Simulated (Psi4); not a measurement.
**Run report: CoF2, optimise calculation**

CoF2, multiplicity 4, SMILES [F][Co][F], computed with SVWN-RPA/def2-SVP, UKS (Psi4 1.11).

The run did not end well. The geometry comes from this level: GFN2-xTB.

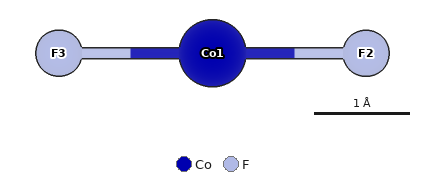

Figure 1. The structure (ball-and-stick view, seen on its broad side; atoms are numbered from 1 in the order of the input). Sticks mark near contacts.

The input (run.py)
```python
import numpy as np
from ase.calculators.psi4 import Psi4
from ase import Atoms
from ase.optimize import FIRE

atoms = Atoms(['Co', 'F', 'F'], positions=[
    [0.000020, 0.000010, 0.000070],
    [-0.015840, -0.019580, 1.616250],
    [0.015830, 0.019570, -1.616320],
])
calc = Psi4(atoms=atoms, method='svwn', basis='def2-SVP', memory='1600MB', num_threads=1, charge=0, multiplicity=4, label='calc', reference='uks')
atoms.calc = calc

opt = FIRE(atoms)
done = opt.run(fmax=0.05, steps=40)
print('converged:', done)
for s, p in zip(atoms.symbols, atoms.positions):
    print(f'{s:2s} {p[0]:12.6f} {p[1]:12.6f} {p[2]:12.6f}')
```

Hardware: 1 thread of Intel Xeon (Sapphire Rapids), 16 GiB of memory available, shared host.

Run as:
```bash
python run.py
```

What the program printed
```
gradient() will perform analytic gradient computation.

   => Loading Basis Set <=

    Name: DEF2-SVP
    Role: ORBITAL
    Keyword: BASIS

         ---------------------------------------------------------
                                   SCF
                              UKS Reference
                        1 Threads,   1525 MiB Core
         ---------------------------------------------------------

  ==> Geometry <==

    Molecular point group: c1
    Full point group: C1

    Geometry (in Angstrom), charge = 0, multiplicity = 4:

       Center              X                  Y                   Z               Mass
    ------------   -----------------  -----------------  -----------------  -----------------
         CO           0.000009800063     0.000005880038     0.000041160267    58.933194290000
         F           -0.015850199937    -0.019584119962     1.616221160267    18.998403162730
         F            0.015819800063     0.019565880038    -1.616348839733    18.998403162730

  Running in c1 symmetry.

  Rotational constants: A = 774588183.27747  B =      0.16979  C =      0.16979 [cm^-1]
  Rotational constants: A = 23221569540250.69922  B =   5090.12964  C =   5090.12964 [MHz]
  Nuclear repulsion =  172.356981708475871

  Charge       = 0
  Multiplicity = 4
  Electrons    = 45
  Nalpha       = 24
  Nbeta        = 21

  ==> Algorithm <==

  SCF Algorithm Type is DF.
  DIIS enabled.
  MOM disabled.
  Fractional occupation disabled.
  Guess Type is SAD.
  Energy threshold   = 1.00e-08
  Density threshold  = 1.00e-08
  Integral threshold = 1.00e-12

  ==> Primary Basis <==

  Basis Set: DEF2-SVP
    Blend: DEF2-SVP
    Number of shells: 23
    Number of basis functions: 59
    Number of Cartesian functions: 66
    Spherical Harmonics?: true
    Max angular momentum: 3

  ==> DFT Potential <==

   => LibXC <=

    Version 7.1.2

   => Composite Functional: SVWN <=

    Slater exchange
    Vosko, Wilk & Nusair (VWN5_RPA)

    Deriv               =              1
    GGA                 =          FALSE
    Meta                =          FALSE

    Exchange Hybrid     =          FALSE
    MP2 Hybrid          =          FALSE

   => Exchange Functionals <=

    1.0000         XC_LDA_X

   => Correlation Functionals <=

    1.0000   XC_LDA_C_VWN_RPA

   => LibXC Density Thresholds  <==

    XC_LDA_C_VWN_RPA:  1.00E-15
    XC_LDA_X:  1.00E-15

   => Molecular Quadrature <=

    Radial Scheme          =       TREUTLER
    Pruning Scheme         =           NONE
    Nuclear Scheme         =       TREUTLER

    Blocking Scheme        =         OCTREE
    BS radius alpha        =              1
    Pruning alpha          =              1
    Radial Points          =             75
    Spherical Points       =            302
    Total Points           =          65901
    Total Blocks           =            563
    Max Points             =            255
    Max Functions          =             58
    Weights Tolerance      =       1.00E-15

   => Loading Basis Set <=

    Name: (DEF2-SVP AUX)
    Role: JKFIT
    Keyword: DF_BASIS_SCF

  ==> Integral Setup <==

  DFHelper Memory: AOs need 0.013 GiB; user supplied 1.097 GiB.
  SCF_SUBTYPE=INCORE selected. In-core MEM_DF algorithm will be used.
  Using in-core AOs.

  ==> MemDFJK: Density-Fitted J/K Matrices <==

    J tasked:                   Yes
    K tasked:                    No
    wK tasked:                   No
    Memory [MiB]:              1123
    Algorithm:                 Core
    Schwarz Cutoff:           1E-12
    Mask sparsity (%):       1.6662
    Fitting Condition:        1E-10

   => Auxiliary Basis Set <=

  Basis Set: (DEF2-SVP AUX)
    Blend: DEF2-UNIVERSAL-JKFIT
    Number of shells: 108
    Number of basis functions: 418
    Number of Cartesian functions: 563
    Spherical Harmonics?: true
    Max angular momentum: 6

  Cached 100.0% of DFT collocation blocks in 0.021 [GiB].

  Minimum eigenvalue in the overlap matrix is 2.8250179574E-02.
  Reciprocal condition number of the overlap matrix is 9.6045439127E-03.
    Using symmetric orthogonalization.

  ==> Pre-Iterations <==

  SCF Guess: Superposition of Atomic Densities via on-the-fly atomic UHF (no occupation information).

   -------------------------
    Irrep   Nso     Nmo
   -------------------------
     A         59      59
   -------------------------
    Total      59      59
   -------------------------

  ==> Iterations <==

                           Total Energy        Delta E     RMS |[F,P]|

   @DF-UKS iter SAD: -1578.08061756813549   -1.57808e+03   0.00000e+00
   @DF-UKS iter   1: -1573.44336188777652    4.63726e+00   5.72826e-02 ADIIS/DIIS
   @DF-UKS iter   2: -1549.84351548472728    2.35998e+01   1.48215e-01 ADIIS
   @DF-UKS iter   3: -1575.02895224445365   -2.51854e+01   5.02196e-02 ADIIS/DIIS
   @DF-UKS iter   4: -1579.08433167053340   -4.05538e+00   9.31896e-03 ADIIS/DIIS
   @DF-UKS iter   5: -1579.01169825760621    7.26334e-02   1.44611e-02 ADIIS/DIIS
   @DF-UKS iter   6: -1579.23916153486539   -2.27463e-01   3.79920e-03 ADIIS/DIIS
   @DF-UKS iter   7: -1579.24413473497816   -4.97320e-03   2.87101e-03 ADIIS/DIIS
   @DF-UKS iter   8: -1579.23403521563250    1.00995e-02   4.17132e-03 ADIIS/DIIS
   @DF-UKS iter   9: -1579.23963027889090   -5.59506e-03   3.51144e-03 ADIIS/DIIS
[... 81 lines of further cycles ...]
   @DF-UKS iter  91: -1579.23203103362812   -3.04824e-04   4.29348e-03 ADIIS/DIIS
   @DF-UKS iter  92: -1579.25257309166091   -2.05421e-02   1.46584e-03 ADIIS/DIIS
   @DF-UKS iter  93: -1579.23594555624913    1.66275e-02   3.98200e-03 ADIIS/DIIS
   @DF-UKS iter  94: -1579.24140247539185   -5.45692e-03   3.13774e-03 ADIIS/DIIS
   @DF-UKS iter  95: -1579.22976897674152    1.16335e-02   4.68903e-03 ADIIS/DIIS
   @DF-UKS iter  96: -1579.22309069793846    6.67828e-03   5.31230e-03 ADIIS/DIIS
   @DF-UKS iter  97: -1579.23788594611506   -1.47952e-02   3.76912e-03 ADIIS/DIIS
   @DF-UKS iter  98: -1579.24333156303805   -5.44562e-03   2.92630e-03 ADIIS/DIIS
   @DF-UKS iter  99: -1579.22795516172846    1.53764e-02   4.85866e-03 ADIIS/DIIS
   @DF-UKS iter 100: -1579.22752870606200    4.26456e-04   4.90086e-03 ADIIS/DIIS

PsiException: Could not converge SCF iterations in 100 iterations.

  Failed to converge.
```

Standard output
```
Traceback (most recent call last):
  [frames left out]
psi4.driver.p4util.exceptions.SCFConvergenceError: Could not converge SCF iterations in 100 iterations.
```

Outcome

```tsv
quantity	value
outcome	not converged
wall time	13 s
peak memory	0.28 GiB
```

Diagnosis

The run did not converge: “psi4.driver.p4util.exceptions.SCFConvergenceError: Could not converge SCF iterations in 100 iterations.” Its last values are not results.
